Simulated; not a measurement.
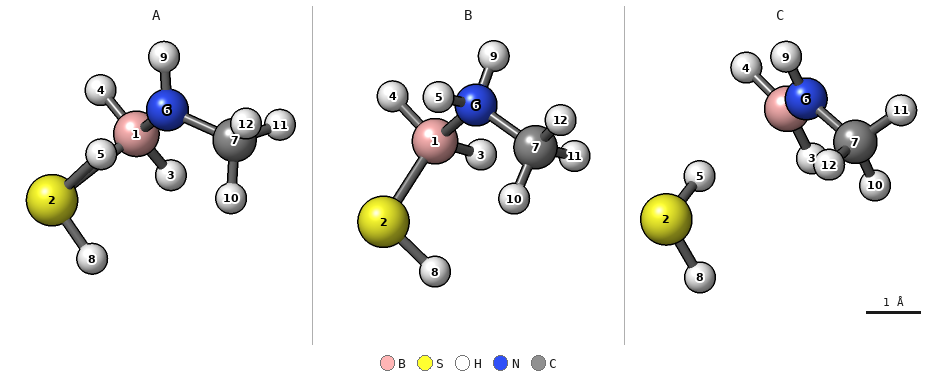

Three geometries of CH8BNS: a saddle point and the two minima that it joins, in shuffled order. The picture is a ball-and-stick view, seen at a tilt. Sticks join atoms that are closer than about 1.2 times the sum of their covalent radii (a little more with hydrogen).

Stationary points at PBE0-D4/def2-TZVP, single-point energies with PBE0-D4, CCSD(T), RPA@PBE, BLYP-D4 (def2-TZVPP where no basis is named). The energies are electronic, without zero-point or thermal terms, and both ends are the minima reached downhill from the saddle, with any fragments still in contact.

Question: Identify the saddle point and describe the reaction.

Answer: Frame A is the saddle point. Counted by bonded pieces, B holds CH₈BNS and C holds CH₆BN + H₂S. From B over the saddle to C, a bond forms: S2–H5 (2.90 → 1.49 → 1.34 Å). Bonds break: B1–S2 (1.89 → 2.21 → 4.19 Å), H5–N6 (1.02 → 1.54 → 2.55 Å). The saddle has one imaginary mode, 936i cm⁻¹. With PBE0-D4 the barrier is 31.7 kcal/mol from B and 19.3 kcal/mol from C, and C lies 12.4 kcal/mol above B.

```
  level  barrier from B (kcal/mol)  barrier from C (kcal/mol)  C less B (kcal/mol)
PBE0-D4                       31.7                       19.3                 12.4
CCSD(T)                       34.4                       24.6                  9.7
RPA@PBE                       32.9                       25.1                  7.8
BLYP-D4                       28.1                       22.2                  5.9
```

Run times: 15 timed runs behind this (inputs of 12 atoms) took 1.6 s to 1.8 min of wall time each (median 4.2 s), on 4 threads (processor not recorded). Among them: BLYP-D4/def2-TZVPP (3 runs), 1.6 to 1.8 s each; PBE0-D4/def2-TZVPP (3 runs), 2.2 to 2.5 s each; CCSD(T)/def2-TZVPP (3 runs), 92 to 93 s each; PBE0-D4/def2-TZVP vibrational analysis (3 runs), 95 s to 1.8 min each. This isn't a like-for-like benchmark. The program was a development build.
